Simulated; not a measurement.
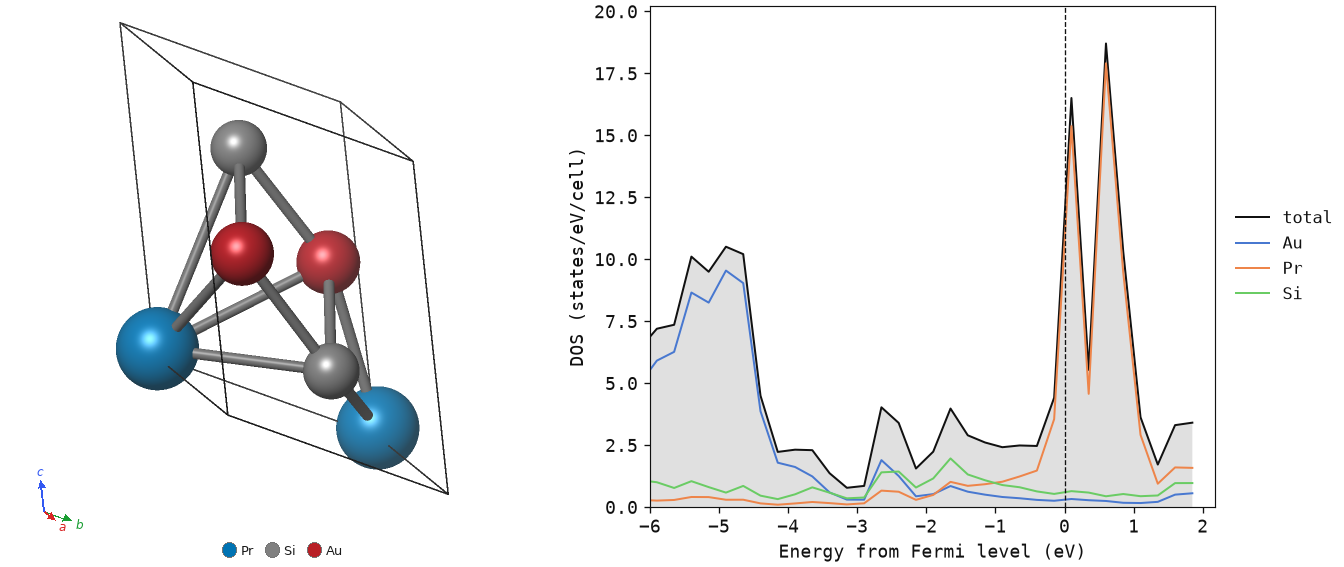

Density of states, beside the structure. Energies are counted from the Fermi level. The partial curves are projected on Löwdin-orthogonalised atomic shells.

The material is PrSi₂Au₂, space group P1, 5 atoms in the cell, a distorted cell.

DFT with r2SCAN, PAW plane waves, no spin polarisation, 4×5×4 k mesh, 500 eV cutoff.

Metal or insulator, and how many states lie at the Fermi level?

Answer. It is a metal. The density of states at the Fermi level isn't well fixed here: it changes fast, and within 0.3 eV it runs from 3.2 to 16 per eV and cell.

Where is the tallest peak in the window, and which states make it?

Answer. The tallest peak in the window is at 0.6 eV; by projected weight it is Pr almost alone.

The open f shell carries no moment in this run, so this isn't likely the ground state. This magnetic state lies 316 meV an atom above the lowest one found. The atoms aren't at rest in this cell (largest force 1.1 eV/Å), so the relaxed material can differ. The cell is at −7 GPa in this functional. Spin-orbit coupling is left out, which matters for Au and Pr.

Cost: the run behind this (5 atoms in its input) took 2.4 min of wall time on one thread of Intel Xeon Platinum 8559C (Emerald Rapids). Command: `dft run input.yaml --threads 1 --pin off --max-ram 2560MiB --backend cpu --events-out ev --progress --plain --runs-dir out`. The host was shared, and the program was a development build.
